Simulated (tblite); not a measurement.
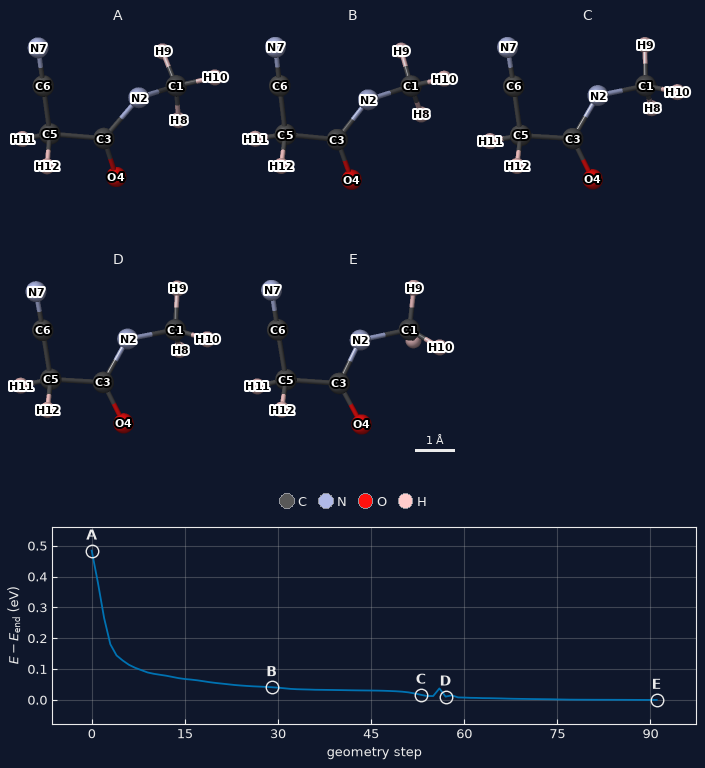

Frames of a relaxation of C$_{4}$H$_{5}$N$_{2}$O (multiplicity 2), marked on the history of the run. A ball-and-stick model, seen at a tilt.

These are results of GFN2-xTB geometry optimisation, gas phase (tblite), not measurements. 

Q: What happens along the run?

A: The energy falls by 0.484 eV in 91 geometry steps. H8 moves most after the best rigid fit: 0.79 Å. Largest moves by element: H 0.79 Å, N 0.73 Å, O 0.55 Å, C 0.11 Å. Among the contacts that change: N2–C3 1.422 → 1.307 Å, C1–N2 1.461 → 1.397 Å, C5–H12 1.125 → 1.093 Å, C1–H10 1.120 → 1.095 Å. Bond angles that change, for instance: C1–N2–C3 116.4° → 130.6°, N2–C1–H8 106.1° → 111.6°, C3–C5–H12 103.7° → 109.0°. Among other motions, groups turn about C1–N2 by about 95°, N2–C3 by about 40°, C3–C5 by about 30°. From step 0 to 29: N2 moves most (0.31 Å), energy −0.443 eV. From step 29 to 53: H10 moves most (0.36 Å), energy −0.025 eV. From step 53 to 57: H10 moves most (0.10 Å), energy −0.006 eV. From step 57 to 91: H8 moves most (0.28 Å), energy −0.011 eV.

| step | E − E(0), eV |
| --- | --- |
| 0 | 0.0000 |
| 1 | -0.1041 |
| 2 | -0.2189 |
| 3 | -0.3037 |
| 4 | -0.3399 |
| 5 | -0.3564 |
| 6 | -0.3704 |
| 7 | -0.3801 |
| 8 | -0.3877 |
| 9 | -0.3951 |
| 10 | -0.3995 |
| 14 | -0.4136 |
| 19 | -0.4267 |
| 23 | -0.4358 |
| 27 | -0.4410 |
| 31 | -0.4464 |
| 36 | -0.4513 |
| 40 | -0.4523 |
| 44 | -0.4535 |
| 48 | -0.4552 |
| 53 | -0.4675 |
| 57 | -0.4735 |
| 61 | -0.4774 |
| 65 | -0.4790 |
| 70 | -0.4811 |
| 74 | -0.4821 |
| 78 | -0.4834 |
| 82 | -0.4837 |
| 87 | -0.4841 |
| 91 | -0.4843 |

The GFN2-xTB geometry optimisation behind this (12 atoms in its input) needed 0.45 s on one thread of Arm Neoverse V1, with a peak memory of 0.17 GiB. The host was shared, so the time is rough.
